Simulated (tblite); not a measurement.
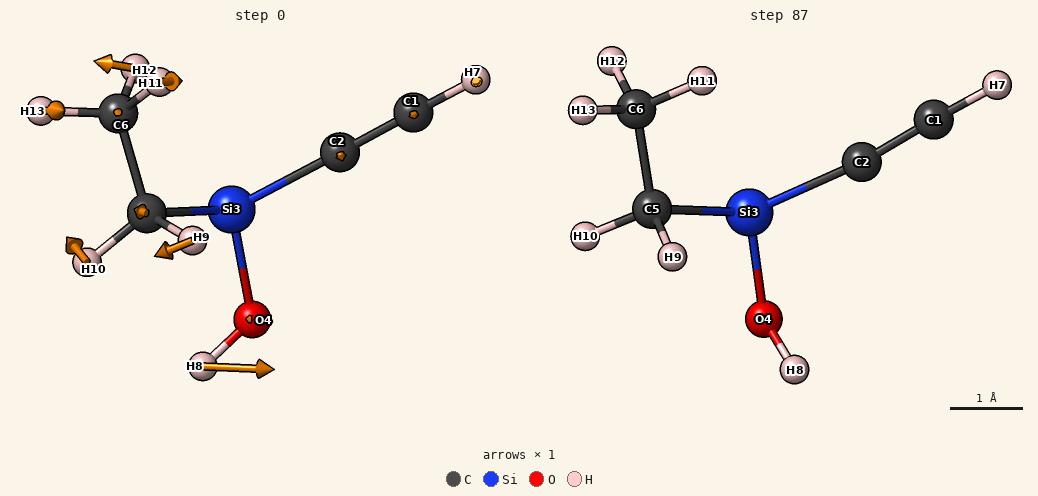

The structure of C4H7OSi (multiplicity 2) before (left) and after (right) a relaxation, at one scale. The orange arrows give the displacements, at their true length.

Style: ball-and-stick. Shown from a free direction.

Level of theory: GFN2-xTB geometry optimisation, gas phase in tblite. 

> Describe what moved and what it gained.

The atom that moves furthest after the best rigid fit is H8 (1.08 Å). Largest moves by element: H 1.08 Å, C 0.26 Å, O 0.10 Å, Si 0.05 Å. Some distances before and after: Si3–O4 1.701 → 1.632 Å, C6–H12 1.131 → 1.088 Å, C5–C6 1.493 → 1.522 Å, C2–Si3 1.813 → 1.842 Å. Bond angles that change, for instance: C1–C2–Si3 179.3° → 171.2°, Si3–O4–H8 116.6° → 122.8°, Si3–C5–H9 103.5° → 108.7°. Among other motions, groups turn about Si3–O4 by about 100°, C5–C6 by about 50°. Over 87 geometry steps the energy falls by 50.1 kJ/mol. The run took 0.38 s on 1 thread of Arm Neoverse V2 (shared host).
